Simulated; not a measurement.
**ZrS2: geometry relaxation**

The run: geometry relaxation of ZrS2 (P-3m1, 3 atoms in the cell). Method and program: DFT PBE, scalar-relativistic, plane waves, PAW, no spin polarisation.

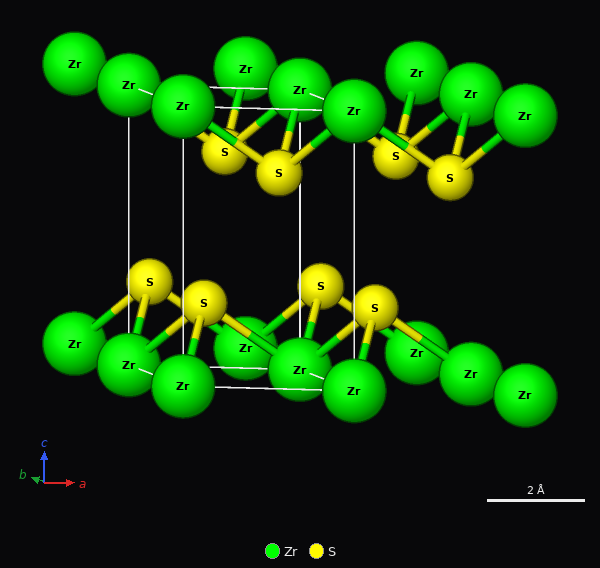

Fig. 1: The input geometry (ball-and-stick view of the cell of the calculation, repeated 2 × 2 × 1, seen slightly off an axis). An atom can appear more than once, as a periodic image. Near neighbours in the periodic cell (some may lie outside the picture): Zr has 6 S at 2.56 Å; S has 3 Zr at 2.56 Å.

## Key numbers

| quantity | value |
| --- | --- |
| outcome | converged |
| space group (tolerance 0.01 Å) | P-3m1 (164) |
| electrons treated | 24 |
| free energy | −5992.5985 eV |
| Fermi energy | 7.818 eV |
| gap on the k-point mesh | 0.77 eV |
| pressure | 2.32 GPa |
| final volume | 66.76 Å³ |
| largest force (length of the vector) at the end | 0.007 eV/Å |
| final cell | a = 3.644 Å, b = 3.644 Å, c = 5.806 Å, α = 90.00°, β = 90.00°, γ = 120.00° |
| hardware | 4 threads of Arm Neoverse V1, 24 GiB of memory available, shared host |
| wall time | 2.8 s (CPU time 9.7 s) |
| peak memory | 0.38 GiB |

## The input
```yaml
crystal:
  lattice:
    - [3.6287723958, 1.0e-10, 0.0]
    - [-1.814386198, 3.1426090793, 0.0]
    - [0.0, 0.0, 5.853963016]
  atoms:
    - { symbol: Zr, position: [0.0, 0.0, 0.0] }
    - { symbol: S, position: [0.3333333333, 0.6666666667, 0.252] }
    - { symbol: S, position: [0.6666666667, 0.3333333333, 0.748] }
basis:
  ecutwfc: 420
  ecutrho_ratio: 4
kpoints:
  mp_grid: { grid: [8, 8, 4] }
hamiltonian:
  xc: pbe
scf:
  occupations: { method: gaussian, width: 0.05 }
output:
  forces: true
  stress: true
  eigenvalues: true
relax:
  f_tol: 0.015
  max_steps: 40
  cell: { stress_tol: 0.15, fix: [volume] }
```

Command:
```bash
dft run input.yaml --threads 4 --pin off --max-ram 8192MiB --backend cpu --events-out ev --progress --plain --runs-dir out
```

## Output
```
Engine: dft, aarch64-unknown-linux-gnu
Pseudopotentials: kind: paw
Pseudopotential: Zr, paw, valence charge 12, recommended cutoff 420 eV (normal), Zr.paw
Pseudopotential: S, paw, valence charge 6, recommended cutoff 420 eV (normal), S.paw
Functional definition: PBE
  parameter kappa = 0.804
  parameter beta = 0.06672455060314922
  exchange = pbe_x(kappa = kappa, mu = beta*pi^2/3)
  correlation = pbe_c(beta = beta)
Crystal: 3 atoms, lattice volume = 66.757 Å³
Basis set: ecut = 420 eV, 1303 PW (Γ), exchange–correlation on 50×50×80 points (8 copies of the dense FFT grid, shifted against one another)
Bands: 16, of which v1, the nominal top of the filled ones, is band 12 counted from 1 (11 counted from 0)
Symmetry: 12 space group operations
Space group: P-3m1 (ITA 164), of the structure as read, at distance tolerance 4.1e-5 Å
k-points: 35 of 256
Non-local potential: Zr, projectors of the file, l = 0: 3, l = 1: 2, l = 2: 2, l = 3: 2
Non-local potential: S, projectors of the file, l = 0: 2, l = 1: 2, l = 2: 2
PAW form: soft (Blöchl's): semilocal exchange-correlation on the pseudo side does not see the compensation charge
PAW one-centre angular grid: Zr, 590 points (default); XC on 64 Gauss nodes
PAW one-centre angular grid: S, 110 points (default); XC on 64 Gauss nodes
Initial density: superposition of atomic densities (neutral atoms: chi_scale 0, normalization atom), corrected by the library's trained network
Initial wavefunctions: pseudopotential atomic-orbital guess
Functional: x = pbe(κ = 0.804, μ = 0.2195149727645171), c = pbe(β = 0.06672455060314922)
SCF iter   1: F=—  HF=-5992.596577 eV  |F-HF|=—  |Δ(HF+E_count)|=         —  Δρ=1.30e-3  dr2=1.56e-3  ethr=1.77e-3  ⟨swp⟩=5.4  Hψ=3091  notcnv=0
preconditioner: auto → Resta (q_TF=auto, 2.301 Å⁻¹)  ε∞=6.4  [insulator: Δε(μ)=0.750 eV  Ē_g=7.837 eV  σ=0.050 eV  W_gap=1.00  n_scr=22 (ndim 8)  ℏωp=18.2 eV  f_vac=0.013  D(μ)=0.00/eV (n_scr^D=0)  ε∞_Penn≈6.4]
SCF iter   2: F=—  HF=-5992.595759 eV  |F-HF|=—  |Δ(HF+E_count)|=   8.18e-4  Δρ=6.80e-4  dr2=3.38e-4  ethr=6.48e-6  ⟨swp⟩=2.0  Hψ=1089  notcnv=0
SCF iter   3: F=—  HF=-5992.595940 eV  |F-HF|=—  |Δ(HF+E_count)|=   1.80e-4  Δρ=1.39e-4  dr2=1.12e-5  ethr=1.41e-6  ⟨swp⟩=2.0  Hψ=776  notcnv=0
SCF iter   4: F=—  HF=-5992.596033 eV  |F-HF|=—  |Δ(HF+E_count)|=   9.30e-5  Δρ=3.70e-5  dr2=1.53e-6  ethr=4.66e-8  ⟨swp⟩=2.0  Hψ=835  notcnv=0
SCF iter   5: F=—  HF=-5992.596034 eV  |F-HF|=—  |Δ(HF+E_count)|=   7.92e-7  Δρ=9.97e-6  dr2=1.10e-7  ethr=6.36e-9  ⟨swp⟩=2.0  Hψ=771  notcnv=0
SCF iter   6: F=-5992.596034 eV  HF=-5992.596034 eV  |F-HF|=5.15e-9  |Δ(HF+E_count)|=   1.18e-7  Δρ=3.70e-6  dr2=1.92e-8  ethr=4.17e-10  ⟨swp⟩=4.1  Hψ=1831  notcnv=0
SCF 1 converged in 6 iterations: F = -5992.596034 eV  dr2 = 1.92e-8
  greatest PAW one-centre occupation: 0.995 electrons in one spin orbital (limit 2), on the Zr atom at site 0 (counted from 0), in its partial waves of l = 0
relax step   1: F+E_penalty+E_count = -5992.59603366 eV  Δ(F+E_penalty+E_count) = +0.000e0 eV  max|allowed force component| = 1.085e-1 eV/Å  Δτ_max = 0.0000 Å  P = +2.109 GPa  Ω = 66.757 Å³  fix = [volume]  reactions: volume +2.109 GPa  (6 SCF iters, dr2 threshold 1.00e-7 eV, accepted)
Basis set: ecut = 420 eV, 1291 PW (Γ), exchange–correlation on 50×50×80 points (8 copies of the dense FFT grid, shifted against one another)
Initial density: handed on by an earlier stage of this run
Initial wavefunctions: those handed on with the density
iter 1 solved again at ethr=4.52e-6 eV; its pass at ethr=3.10e-3 eV (dr2=1.09e-3 eV) is discarded
SCF iter   1: F=—  HF=-5992.596247 eV  |F-HF|=—  |Δ(HF+E_count)|=         —  Δρ=1.08e-3  dr2=1.01e-3  ethr=4.52e-6  ⟨swp⟩=2.0  Hψ=4125  notcnv=0
preconditioner: auto → Resta (q_TF=auto, 2.301 Å⁻¹)  ε∞=6.3  [insulator: Δε(μ)=0.814 eV  Ē_g=7.867 eV  σ=0.050 eV  W_gap=1.00  n_scr=22 (ndim 8)  ℏωp=18.2 eV  f_vac=0.013  D(μ)=0.00/eV (n_scr^D=0)  ε∞_Penn≈6.3]
SCF iter   2: F=—  HF=-5992.596175 eV  |F-HF|=—  |Δ(HF+E_count)|=   7.29e-5  Δρ=5.99e-4  dr2=1.98e-4  ethr=4.22e-6  ⟨swp⟩=2.3  Hψ=695  notcnv=0
SCF iter   3: F=—  HF=-5992.596299 eV  |F-HF|=—  |Δ(HF+E_count)|=   1.25e-4  Δρ=2.32e-4  dr2=4.26e-5  ethr=8.23e-7  ⟨swp⟩=1.5  Hψ=670  notcnv=0
SCF iter   4: F=—  HF=-5992.596309 eV  |F-HF|=—  |Δ(HF+E_count)|=   9.14e-6  Δρ=3.77e-5  dr2=1.01e-6  ethr=1.78e-7  ⟨swp⟩=2.5  Hψ=884  notcnv=0
SCF iter   5: F=-5992.596310 eV  HF=-5992.596310 eV  |F-HF|=7.32e-8  |Δ(HF+E_count)|=   9.11e-7  Δρ=9.45e-6  dr2=6.46e-8  ethr=1.25e-9  ⟨swp⟩=6.0  Hψ=2670  notcnv=0
SCF 2 converged in 5 iterations: F = -5992.596310 eV  dr2 = 6.46e-8
relax step   2: F+E_penalty+E_count = -5992.59630958 eV  Δ(F+E_penalty+E_count) = -2.759e-4 eV  max|allowed force component| = 1.494e-1 eV/Å  Δτ_max = 0.0161 Å  P = +2.828 GPa  Ω = 66.757 Å³  energy of the carried Pulay correction = -3.499e-18 eV  fix = [volume]  reactions: volume +2.828 GPa  (5 SCF iters, dr2 threshold 3.00e-7 eV, accepted)
iter 1 solved again at ethr=5.83e-7 eV; its pass at ethr=3.10e-3 eV (dr2=1.40e-4 eV) is discarded
SCF iter   1: F=—  HF=-5992.598446 eV  |F-HF|=—  |Δ(HF+E_count)|=         —  Δρ=4.44e-4  dr2=1.25e-4  ethr=5.83e-7  ⟨swp⟩=3.3  Hψ=4030  notcnv=0
preconditioner: auto → Resta (q_TF=auto, 2.301 Å⁻¹)  ε∞=6.4  [insulator: Δε(μ)=0.765 eV  Ē_g=7.842 eV  σ=0.050 eV  W_gap=1.00  n_scr=22 (ndim 8)  ℏωp=18.2 eV  f_vac=0.013  D(μ)=0.00/eV (n_scr^D=0)  ε∞_Penn≈6.4]
SCF iter   2: F=—  HF=-5992.598530 eV  |F-HF|=—  |Δ(HF+E_count)|=   8.39e-5  Δρ=2.68e-4  dr2=4.41e-5  ethr=5.23e-7  ⟨swp⟩=1.0  Hψ=560  notcnv=0
SCF iter   3: F=—  HF=-5992.598533 eV  |F-HF|=—  |Δ(HF+E_count)|=   2.99e-6  Δρ=7.49e-5  dr2=7.43e-6  ethr=1.84e-7  ⟨swp⟩=2.4  Hψ=929  notcnv=0
SCF iter   4: F=-5992.598533 eV  HF=-5992.598533 eV  |F-HF|=2.02e-7  |Δ(HF+E_count)|=   4.27e-7  Δρ=1.98e-5  dr2=2.40e-7  ethr=1.25e-9  ⟨swp⟩=3.2  Hψ=2403  notcnv=0
SCF 3 converged in 4 iterations: F = -5992.598533 eV  dr2 = 2.40e-7
relax step   3: F+E_penalty+E_count = -5992.59853298 eV  Δ(F+E_penalty+E_count) = -2.223e-3 eV  max|allowed force component| = 6.777e-3 eV/Å  Δτ_max = 0.0103 Å  P = +2.320 GPa  Ω = 66.757 Å³  energy of the carried Pulay correction = -1.166e-18 eV  fix = [volume]  reactions: volume +2.320 GPa  (4 SCF iters, dr2 threshold 3.00e-7 eV, accepted)
Initial wavefunctions: pseudopotential atomic-orbital guess (no wavefunctions were taken with the density)
iter 1 solved again at ethr=9.03e-8 eV; its pass at ethr=3.10e-3 eV (dr2=2.17e-5 eV) is discarded
SCF iter   1: F=—  HF=-5992.598446 eV  |F-HF|=—  |Δ(HF+E_count)|=         —  Δρ=2.12e-5  dr2=2.39e-7  ethr=9.03e-8  ⟨swp⟩=3.0  Hψ=4596  notcnv=0
preconditioner: auto → Resta (q_TF=auto, 2.301 Å⁻¹)  ε∞=6.4  [insulator: Δε(μ)=0.768 eV  Ē_g=7.843 eV  σ=0.050 eV  W_gap=1.00  n_scr=22 (ndim 8)  ℏωp=18.2 eV  f_vac=0.013  D(μ)=0.00/eV (n_scr^D=0)  ε∞_Penn≈6.4]
SCF iter   2: F=—  HF=-5992.598538 eV  |F-HF|=—  |Δ(HF+E_count)|=   9.13e-5  Δρ=1.34e-5  dr2=1.18e-7  ethr=9.97e-10  ⟨swp⟩=2.1  Hψ=818  notcnv=0
SCF iter   3: F=—  HF=-5992.598538 eV  |F-HF|=—  |Δ(HF+E_count)|=   2.13e-7  Δρ=3.19e-6  dr2=1.09e-8  ethr=4.91e-10  ⟨swp⟩=2.0  Hψ=786  notcnv=0
SCF iter   4: F=—  HF=-5992.598538 eV  |F-HF|=—  |Δ(HF+E_count)|=   2.32e-9  Δρ=1.13e-6  dr2=5.89e-10  ethr=4.53e-11  ⟨swp⟩=2.3  Hψ=824  notcnv=0
SCF iter   5: F=-5992.598538 eV  HF=-5992.598538 eV  |F-HF|=3.18e-11  |Δ(HF+E_count)|=   2.28e-9  Δρ=1.96e-7  dr2=2.74e-11  ethr=1.12e-12  ⟨swp⟩=4.1  Hψ=1953  notcnv=0
SCF 4 converged in 5 iterations: F = -5992.598538 eV  dr2 = 2.74e-11
relax step   4: F+E_penalty+E_count = -5992.59853803 eV  Δ(F+E_penalty+E_count) = -5.050e-6 eV  max|allowed force component| = 6.792e-3 eV/Å  Δτ_max = 0.0000 Å  P = +2.321 GPa  Ω = 66.757 Å³  fix = [volume]  reactions: volume +2.321 GPa  stress off target by 1.58e-3 GPa on what of the cell is left free  SCF on the basis re-selected at this cell (its energy is not comparable with the rows above)  (5 SCF iters)
```

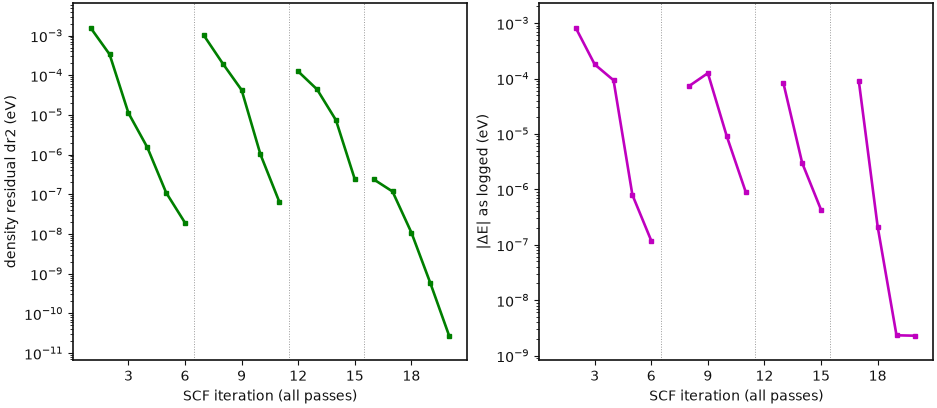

Fig. 2: Convergence of the self-consistent field: density residual dr2 and size of the energy change against the SCF iteration. The dotted lines part the SCF passes of the relaxation: geometry steps, rejected trials and re-solves on a re-selected basis. The passes take 6, 5, 4 and 5 iterations.

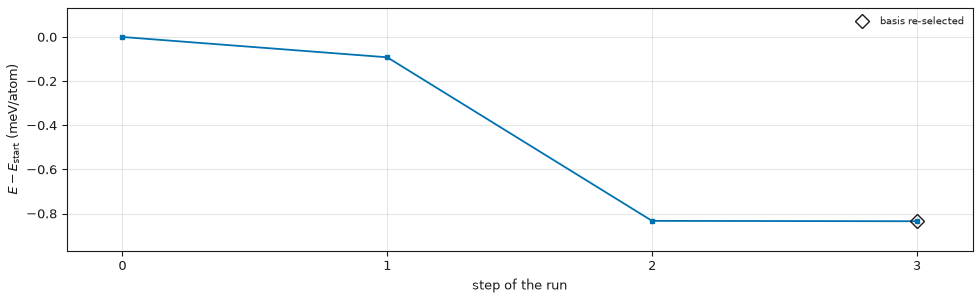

Fig. 3: Progress of the relaxation, step by step (the first geometry is step 0 here and step 1 in the log).

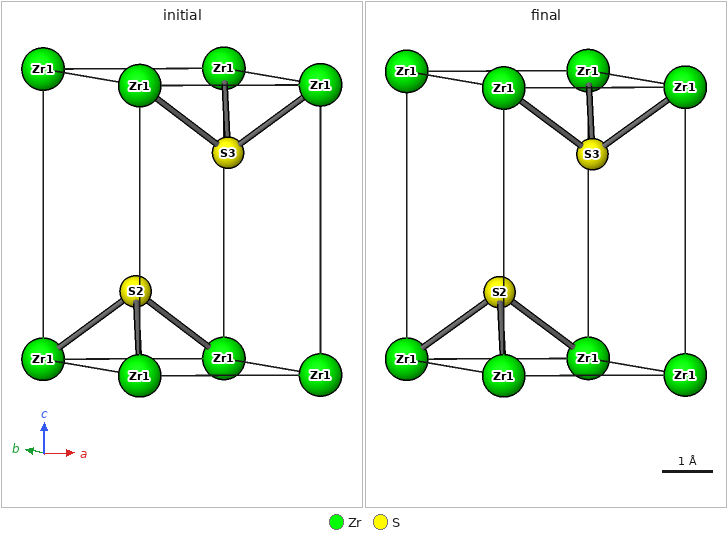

Fig. 4: Before (left) and after (right) the relaxation, at one scale (ball-and-stick view of the cell of the calculation, seen at an oblique angle). After 2 geometry steps the energy has fallen by 0.8 meV per atom. Largest force component: 0.11 eV/Å at the start, 0.0068 eV/Å at the end. The pressure goes from 2.11 to 2.32 GPa. The largest moves relative to the cell, 0.006 Å, are those of S2 and S3. Zr stays in place. The drawn cell changes at constant volume: a = b 3.629 → 3.644 Å (+0.4 %), c 5.854 → 5.806 Å (−0.8 %). The space group stays P-3m1 (No. 164). A last SCF at the same geometry on a re-selected plane-wave basis shifts the energy by next to nothing (0.0 meV per atom). (Atoms are counted from 1 in the order of the input.)

```
basis re-selected at this cell: Δ(F+E_penalty+E_count) = -5.050e-6 eV, ΔP = +0.001 GPa vs the last step (what re-selecting the basis moved, of the pressure what is left beyond the Pulay correction that the steps carried, after the strain that the cell walked since its last selection, with what the two solves' SCF thresholds leave and, on support functions, any second-order correction that the steps lacked; it is no measure of the basis error at this ecutwfc). This SCF's stress stands 1.58e-3 GPa from its target on what of the cell is left free (relax.cell.stress_tol is 1.50e-1 GPa) and its largest allowed force component is 6.79e-3 eV/Å (relax.f_tol is 1.50e-2 eV/Å): within both
SCF converged after 5 iterations
Free energy (F): -5992.598538 eV
Harris-Foulkes:  -5992.598538 eV  (|F-HF|=3.18e-11)
Internal energy: -5992.598538 eV  (E = F + TS)
E sigma→0 (E₀):  -5992.598538 eV
Fermi energy:    7.818098 eV
--- Per-component energies (eV) ---
  E_band       = -158.736705
  E_kinetic    = 547.339055
  E_local      = -1262.987146  (includes V_loc(G=0)·N_el)
  E_nonlocal   = 134.664851
  E_hartree    = 439.408689
  E_xc         = -357.134972
  E_vxc        = -367.333934  (∫ρ·V_xc dr)
  E_paw        = -4153.863790  (= ΣΔE_a)
  E_vpaw       = -89.236822  (= ΣTr[D̂ρ^β])
  E_aug_tail   = 0.000027  (compensation charges beyond the density's cutoff)
  E_ewald      = -1340.025253
  E_smearing   = -0.000000  (= −TS)
  E_closure    = 0.000000  (closes the sum)
  Σ components = -5992.598538   (vs F -5992.598538, Δ=0.00e0)
--- Forces (eV/Å), atoms counted from 1 ---
  atom   1  Zr     0.00000000    -0.00000000     0.00000000
  atom   2  S     -0.00000000     0.00000000     0.00679151
  atom   3  S      0.00000000    -0.00000000    -0.00679151
  max |Σ_I F_I| component: 5.55e-17 eV/Å
--- Stress (GPa, compression-positive) ---
        2.321594      -0.000000       0.000000
       -0.000000       2.321594      -0.000000
        0.000000      -0.000000       2.319225
  P = ⅓ Tr σ = 2.3208 GPa (23.208 kbar)
--- Band table (eV; the first three rows and the last of 35) ---
  k-point 0: bands = ["-41.6051", "-19.6787", "-19.5185", "-19.5185", "-5.4413", "-3.8862", "2.8067", "4.5510", "4.5510", "7.2665", "7.2665", "7.4357", "8.9233", "8.9233", "9.6470", "12.1972"]
  k-point 1: bands = ["-41.6051", "-19.6791", "-19.5185", "-19.5185", "-5.3107", "-4.0976", "3.2746", "4.5753", "4.5753", "6.5139", "7.1804", "7.1804", "8.9020", "8.9020", "9.9190", "12.4158"]
  k-point 2: bands = ["-41.6051", "-19.6795", "-19.5184", "-19.5184", "-5.1205", "-4.3641", "4.0354", "4.6005", "4.6005", "5.4506", "7.0967", "7.0967", "8.8801", "8.8801", "10.0442", "12.6527"]
  k-point 34: bands = ["-41.5821", "-19.7459", "-19.6688", "-19.6096", "-4.2175", "-3.9907", "3.4817", "3.8082", "4.6226", "5.0746", "5.4503", "5.8420", "9.3951", "10.3178", "10.4230", "12.5402"]
--- Relaxed structure (3 steps of the walk, 3 accepted, 1 SCFs on fresh bases) ---
  F+E_penalty+E_count = -5992.59853803 eV   max|allowed force component| = 6.792e-3 eV/Å   (the final SCF, on the basis selected at the relaxed cell)
  cell:  # Å, volume = 66.7575 Å³
    - [3.6437482040254174, 1.0817962719997516e-10, 7.39461432701014e-20]
    - [-1.8218741021063949, 3.1555785096258453, 2.0202462046598794e-19]
    - [1.1929047639626666e-19, 4.451981188755562e-19, 5.80594231586086]
  atoms:
    - { symbol: Zr, position: [1.7447846141258571e-34, -2.808869538326885e-35, -9.877772665773463e-20] }
    - { symbol: S, position: [0.3333333333333333, 0.6666666666666667, 0.25100794117144204] }
    - { symbol: S, position: [0.6666666666666666, 0.33333333333333337, 0.7489920588285582] }
```

## Trajectory as extended XYZ (Å, eV, eV/Å), 4 frames, from step=1 to step=4
```
3
Lattice="3.6288 0.0000 0.0000 -1.8144 3.1426 0.0000 0.0000 0.0000 5.8540" Properties=species:S:1:pos:R:3:forces:R:3 step=1 energy=-5992.59603 pressure_GPa=2.11
Zr    0.0000    0.0000    0.0000    0.0000   0.0000   0.0000
S     0.0000    2.0951    1.4752    0.0000   0.0000  -0.1085
S     1.8144    1.0475    4.3788    0.0000   0.0000   0.1085
3
Lattice="3.6514 0.0000 0.0000 -1.8257 3.1622 0.0000 0.0000 0.0000 5.7816" Properties=species:S:1:pos:R:3:forces:R:3 step=2 energy=-5992.59631 pressure_GPa=2.83
Zr    0.0000    0.0000    0.0000    0.0000   0.0000   0.0000
S     0.0000    2.1082    1.4411    0.0000   0.0000   0.1494
S     1.8257    1.0541    4.3405    0.0000   0.0000  -0.1494
3
Lattice="3.6437 0.0000 0.0000 -1.8219 3.1556 0.0000 0.0000 0.0000 5.8059" Properties=species:S:1:pos:R:3:forces:R:3 step=3 energy=-5992.59853 pressure_GPa=2.32
Zr    0.0000    0.0000    0.0000    0.0000   0.0000   0.0000
S     0.0000    2.1037    1.4573    0.0000   0.0000   0.0068
S     1.8219    1.0519    4.3486    0.0000   0.0000  -0.0068
3
Lattice="3.6437 0.0000 0.0000 -1.8219 3.1556 0.0000 0.0000 0.0000 5.8059" Properties=species:S:1:pos:R:3:forces:R:3 step=4 energy=-5992.59854 pressure_GPa=2.32
Zr    0.0000    0.0000    0.0000    0.0000   0.0000   0.0000
S     0.0000    2.1037    1.4573    0.0000   0.0000   0.0068
S     1.8219    1.0519    4.3486    0.0000   0.0000  -0.0068
```
